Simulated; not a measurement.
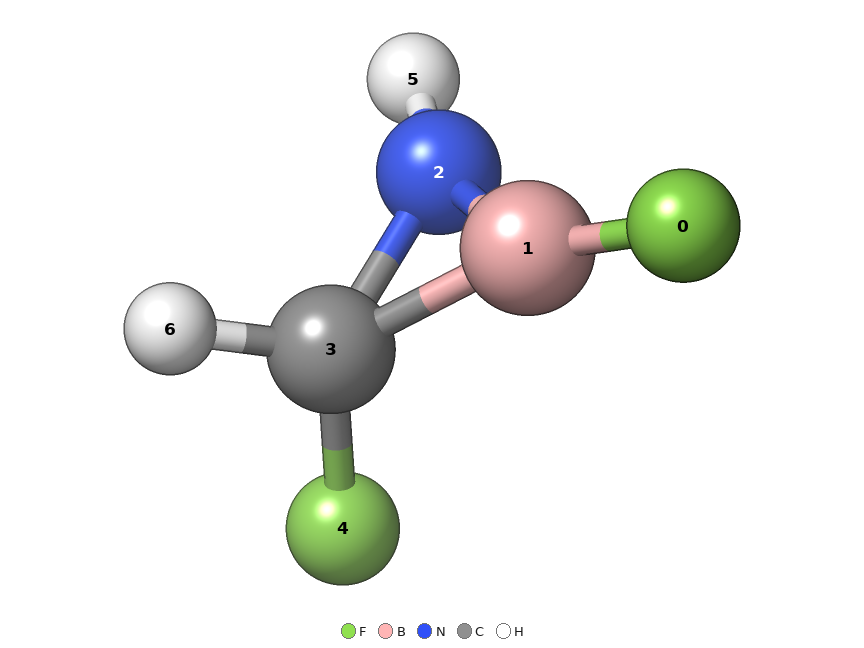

Starting geometry of the run. Atoms are numbered from 0, in the order of the input.

Input:

```yaml
crystal:
  periodic: [false, false, false]
  atoms:
    - {symbol: F, position_ang: [-2.223499, 0.252134, 0.383869]}
    - {symbol: B, position_ang: [-0.936097, 0.144603, 0.166841]}
    - {symbol: N, position_ang: [0.291206, 0.402900, 0.679221]}
    - {symbol: C, position_ang: [0.328844, -0.273564, -0.597056]}
    - {symbol: F, position_ang: [0.782999, -1.574754, -0.554399]}
    - {symbol: H, position_ang: [0.997898, 0.752068, 1.304312]}
    - {symbol: H, position_ang: [0.819649, 0.228611, -1.428488]}
basis:
  gaussian: {orbitals: def2-SVP}
hamiltonian: {xc: {name: revPBE}, dispersion: d3bjatm}
md: {timestep: 1 fs, n_steps: 20, ensemble: nvt_nose_hoover, temperature: 700, initial_velocities: maxwell_boltzmann, seed: 781}
```

It was started with:

```sh
dft run in.yaml --threads 2 --pin off --events-out ev --progress --plain --max-ram 4352MiB
```

What the program printed (its end):

```
mean field -8660.67492662 eV, -318.2739331368 hartree, gradient 3.0e-5 eV, S^2 0.000000; 1 other end points of the search recorded, 0 dependent functions left out
the calculation of the forces begins
reference -8660.67496194 eV, -318.2739344351 hartree; 19, 19 occupied and 61, 61 virtual orbitals, 896 factors
md step    20: t =    20.00 fs  T =   245.3 K  F+E_penalty+E_count = -8660.93054016 eV  E_kin = 0.158527 eV  conserved = -8660.77535194 eV  (30 SCF iters, 3 dispersion substeps)
Total energy: -8660.93057549 eV, -318.2833280595 hartree
Atom 0 at    -2.224027     0.177623     0.320733 Å, force     0.462515     0.218943     0.450765 eV/Å
Atom 1 at    -0.888953     0.151765     0.231686 Å, force    -0.140575     0.515766    -0.197356 eV/Å
Atom 2 at     0.382483     0.465990     0.731520 Å, force    -2.794363    -1.514149    -1.761306 eV/Å
Atom 3 at     0.333487    -0.236686    -0.580898 Å, force    -0.337743    -1.202682     1.361484 eV/Å
Atom 4 at     0.683361    -1.583348    -0.571565 Å, force     0.407649    -0.727392     0.446540 eV/Å
Atom 5 at     1.013117     1.044796     1.198020 Å, force     1.742597     1.134193     1.224683 eV/Å
Atom 6 at     0.863055     0.109291    -1.423376 Å, force     0.659919     1.575321    -1.524810 eV/Å
Dipole moment:     0.247609     0.462666     0.101262 e Å
```

The calculation finished and met its thresholds.

Time and hardware: the run behind this (7 atoms in its input) took 23 s (wall time) on 2 threads of Arm Neoverse V1. The host was shared with other jobs. The program was a development build.
